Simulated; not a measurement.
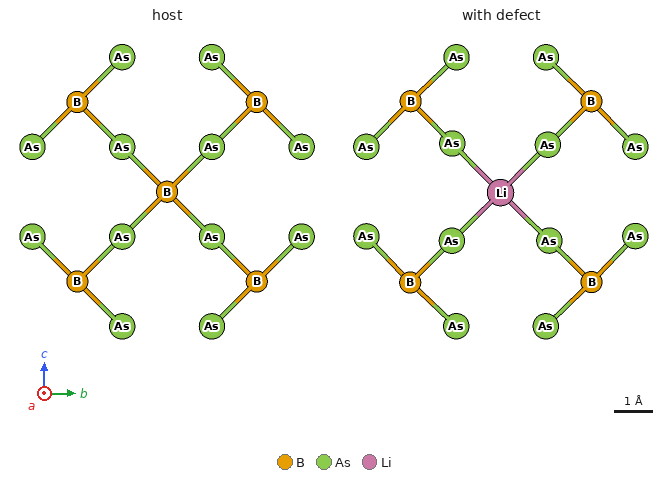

Left: perfect BAs. Right: the same region with one point defect, after relaxing the atoms in a supercell of 64 sites. Style: ball-and-stick. Shown: the atoms within 4.6 Å of one point, in a slice 4.2 Å thick across the line of sight, along the a axis.

The calculation used DFT, PBEsol, PAW, plane waves. (plane-wave cutoff 420 eV; k-point mesh 1 × 1 × 1; mesh shifted by (0.25, 0.25, 0.25); collinear spin) Fermi-Dirac smearing of 0.01 eV. The axes drawn are those of the host's conventional cell.

> Which defect is it?

A boron atom is replaced by lithium.

The charge state of the cell is 0.

> What does the relaxation do around it?

In the host the B atom has 4 As at 2.06 Å; the Li atom ends with 4 As at 2.18 to 2.24 Å. Of the host's atoms, an arsenic atom moves furthest from its site, by 0.18 Å. The cell's net moment is 2.00 μB.

Time and hardware: the PBEsol relaxation behind this (64 atoms in its input) needed 6.3 s of wall time on one NVIDIA GB200 GPU, with 8 threads of Arm Neoverse V2. The machine was shared, and the program was a development build.
